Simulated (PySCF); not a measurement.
**C4H5NO, SMILES `CN1C=CC1=O`: what the electrons do**

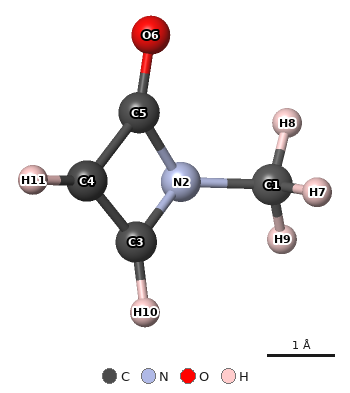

The molecule, with its atoms numbered as below. No frequency check shows the geometry to be a minimum.

Cartesian coordinates (Å):

```
C1       1.8649    0.3032    0.1263
N2       0.5809   -0.1660   -0.3245
C3      -0.0508   -1.4042    0.0053
C4      -1.2928   -0.9062    0.1007
C5      -0.6794    0.4569   -0.0704
O6      -0.9826    1.6011    0.0394
H7       1.9855    0.2216    1.2136
H8       1.9569    1.3493   -0.1596
H9       2.6507   -0.2718   -0.3643
H10      0.4353   -2.3571    0.0926
H11     -2.2848   -1.2865    0.2018
```

Part 1: Bonding charge

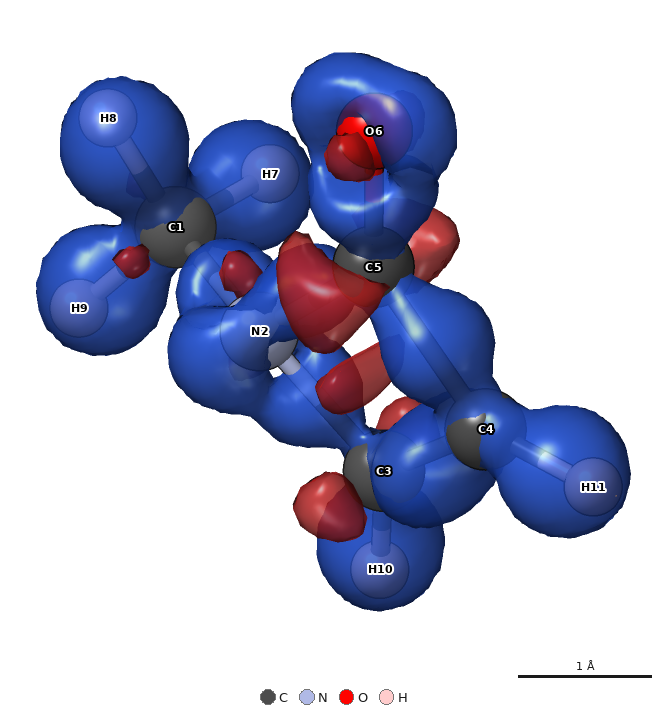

Deformation density (molecule less spherical, spin-averaged free atoms at the same positions), surfaces at ±0.15 e/Å³; blue: gain, red: loss.

Level of theory: B3LYP/cc-pVTZ (PySCF), at a geometry from GFN2-xTB.

Question: Describe the bonding that the map shows.

Answer: The five largest and four smallest: C3–H10: +0.86 e/Å³ at the bond critical point (bond length 1.07 Å, Mayer order 0.9). C4–H11: +0.82 e/Å³ at the bond critical point (bond length 1.07 Å, Mayer order 0.9). C1–H8: +0.79 e/Å³ at the bond critical point (bond length 1.09 Å, Mayer order 1.0). C1–H9: +0.78 e/Å³ at the bond critical point (bond length 1.09 Å, Mayer order 1.0). C1–H7: +0.77 e/Å³ at the bond critical point (bond length 1.10 Å, Mayer order 0.9). C4–C5: +0.54 e/Å³ at the bond critical point (bond length 1.50 Å, Mayer order 1.0). N2–C5: +0.46 e/Å³ at the bond critical point (bond length 1.43 Å, Mayer order 1.0). N2–C3: +0.42 e/Å³ at the bond critical point (bond length 1.43 Å, Mayer order 1.1). C1–N2: +0.30 e/Å³ at the bond critical point (bond length 1.44 Å, Mayer order 1.0). In all, 2.6 electrons gather in the regions of gain relative to the promolecule.

Question: Where do the Hirshfeld charges lie?

Answer: The highest Hirshfeld charge is on C5 (+0.19 e), the lowest on O6 (−0.24 e).

| atom | charge (e) |
| --- | --- |
| C1 | −0.06 |
| N2 | −0.10 |
| C3 | +0.04 |
| C4 | −0.10 |
| C5 | +0.19 |
| O6 | −0.24 |
| H7 | +0.03 |
| H8 | +0.05 |
| H9 | +0.04 |
| H10 | +0.07 |
| H11 | +0.06 |

Part 2: Bond critical points

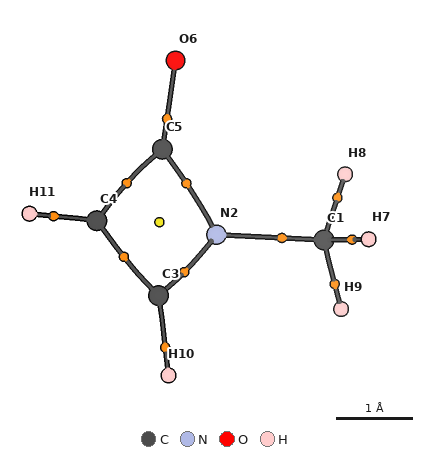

Molecular graph of the electron density (QTAIM): bond paths, bond critical points (orange), ring points (yellow, if any); weak paths are dashed.

Question: How many critical points of each kind are there, and does the count close?

Answer: 11 nuclei, 11 bond, 1 ring and 0 cage critical points: 11 − 11 + 1 − 0 = 1, as the Poincaré–Hopf relation requires.

Question: Tabulate density, Laplacian, ellipticity and energy density at the bond critical points (atomic units).

Answer:
| bond | length (Å) | ρ (a.u.) | ∇²ρ (a.u.) | ε | H (a.u.) |
| --- | --- | --- | --- | --- | --- |
| C5–O6 | 1.189 | 0.442 | −0.20 | 0.11 | −0.792 |
| C3–C4 | 1.342 | 0.352 | −1.20 | 0.34 | −0.454 |
| C3–H10 | 1.073 | 0.302 | −1.27 | 0.02 | −0.352 |
| C4–H11 | 1.067 | 0.299 | −1.22 | 0.03 | −0.349 |
| N2–C5 | 1.429 | 0.295 | −0.85 | 0.10 | −0.340 |
| C1–H8 | 1.088 | 0.291 | −1.15 | 0.02 | −0.329 |
| N2–C3 | 1.429 | 0.291 | −0.82 | 0.06 | −0.334 |
| C1–H9 | 1.090 | 0.290 | −1.14 | 0.03 | −0.327 |
| C1–H7 | 1.097 | 0.285 | −1.10 | 0.03 | −0.318 |
| C1–N2 | 1.440 | 0.273 | −0.76 | 0.03 | −0.326 |
| C4–C5 | 1.505 | 0.261 | −0.66 | 0.10 | −0.238 |

Question: What kind of interaction is C4–C5?

Answer: Shared-shell (covalent): ρ = 0.261, ∇²ρ = −0.66, H = −0.238 a.u.

Part 3: Electrostatic potential

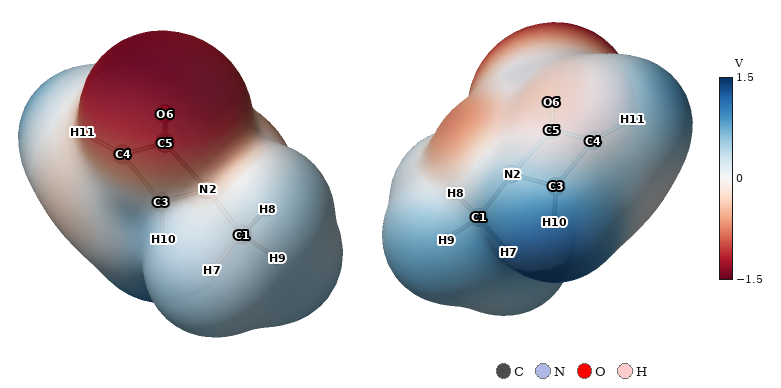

Electrostatic potential on the surface of electron density 0.001 a.u. (back view left, front view right).

Question: Where are the extremes of the potential on the surface?

Answer: Highest: 1.37 V, 1.3 Å from H10. Further maxima include 0.87 V, 1.3 Å from H11; 0.54 V, 1.3 Å from H8. Lowest: −1.47 V, 1.7 Å from O6. Further minima include −0.70 V, 2.0 Å from N2; −0.27 V, over C4, off the plane of its three bonds (2.1 Å). The surface is sampled at points, so like sites can differ by a few per cent and only the strongest of them is named.

Part 4: Excited states

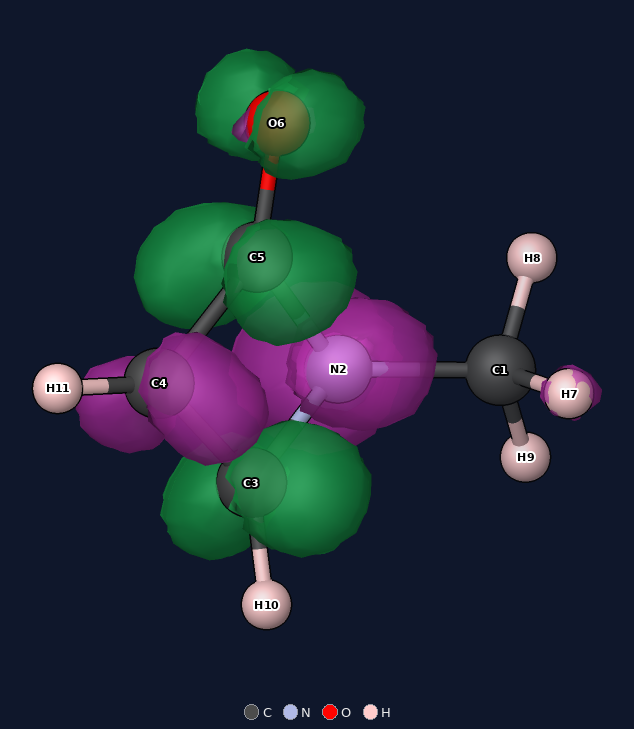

Unrelaxed difference density of S₁ less the ground state (TDA singlet states), ±0.05 e/Å³; green: gain, purple: loss.

Level of theory: CAM-B3LYP/6-31+G* (PySCF), at a geometry from GFN2-xTB.

Question: How does the charge move on excitation?

Answer: 0.74 e is displaced in all, of which about 0.6 e passes between atoms: N2 (0.38 e) and C4 (0.09 e) lose electrons and C5 (0.19 e) and C3 (0.17 e) gain them. The state: 3.64 eV (341 nm), f = 0.015; the leading pair carries 99 %; hole on N2 (43 %), C4 (23 %) and C3 (10 %), electron on C3 (28 %), C5 (26 %) and O6 (20 %); their centroids lie 0.6 Å apart.

Part 5: Localised orbitals

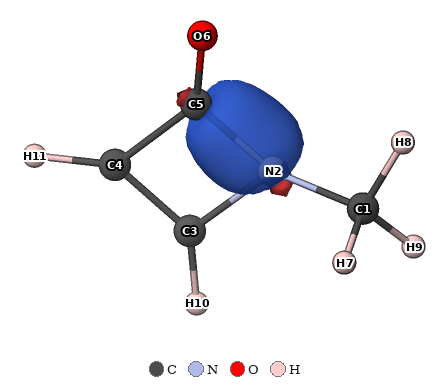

Pipek–Mezey orbitals, occupied; each surface holds about 70 % of the orbital's density. Energies are diagonal elements of the Fock matrix.

Method: BP86/cc-pVTZ; geometry: GFN2-xTB; program: PySCF.

Question: What does this orbital represent?

Answer: σ bond N2–C5 (N2 57 %, C5 41 %; −16.4 eV).

Part 6: Magnetic shielding

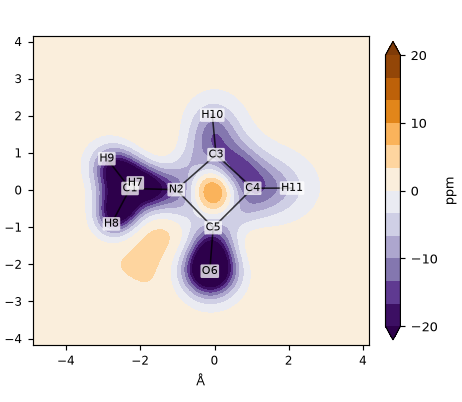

NICSzz (the component normal to the ring) 1.0 Å above the plane of the 4-membered ring N2/C3/C4/C5; GIAO shieldings; atoms are projected onto the map; negative values mean shielding.

Computed with PySCF, HF/6-311G**, geometry: GFN2-xTB.

Question: Is the ring aromatic by this magnetic criterion?

Answer: It is neither clearly diatropic nor paratropic (non-aromatic): NICS(0) = +1.9, NICS(1) = −0.1 and +0.3, NICS(1)zz = +9.4 and +6.6 (two faces) ppm. In a four-membered ring the σ bonds add to these values.

The PySCF runs shown took 46 s, 4.8 min, 54 s and 25 s on 1 thread of Arm Neoverse V1 (shared host).
